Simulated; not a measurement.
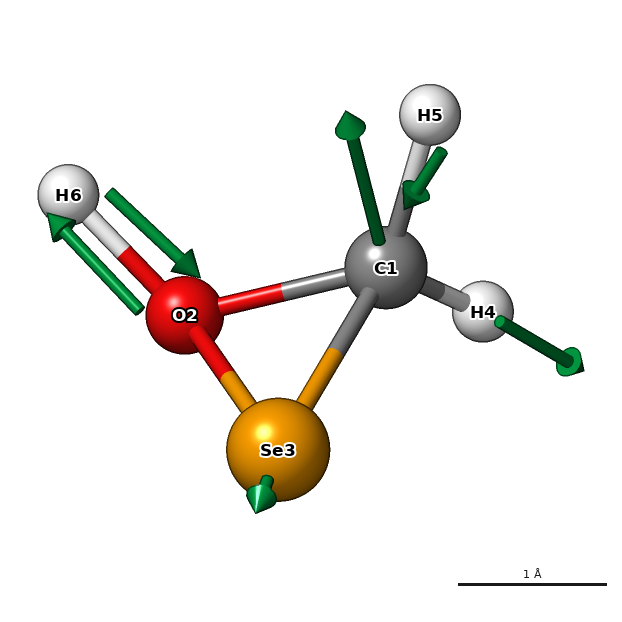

Arrows show the forces on the atoms, 0.2 Å of arrow for 1 eV/Å; forces under a tenth of the largest aren't drawn. Charge +1, singlet. Level of theory: PBE0-D4/def2-TZVPP.

On which atom is the force largest, and how large is it?

Answer. On C1: 6.36 eV/Å.

Which bond do the forces act along most?

Answer. C1–H4, now 0.982 Å: the forces push its atoms apart, so a first step downhill lengthens it.

List the force components in the frame of the picture (x right, y up, z towards the viewer), in eV/Å.

```
atom     Fx     Fy     Fz
  C1  −1.14   4.44   4.41
  O2  −3.16   3.34  −1.37
 Se3  −0.41  −1.16   1.33
  H4   2.88  −1.69  −3.56
  H5  −1.30  −2.01  −1.43
  H6   3.12  −2.92   0.62
```

Run time: the PBE0-D4/def2-TZVPP run behind this (6 atoms in its input) took 1.6 s (wall time) on 4 threads (processor not recorded). The program was a development build.
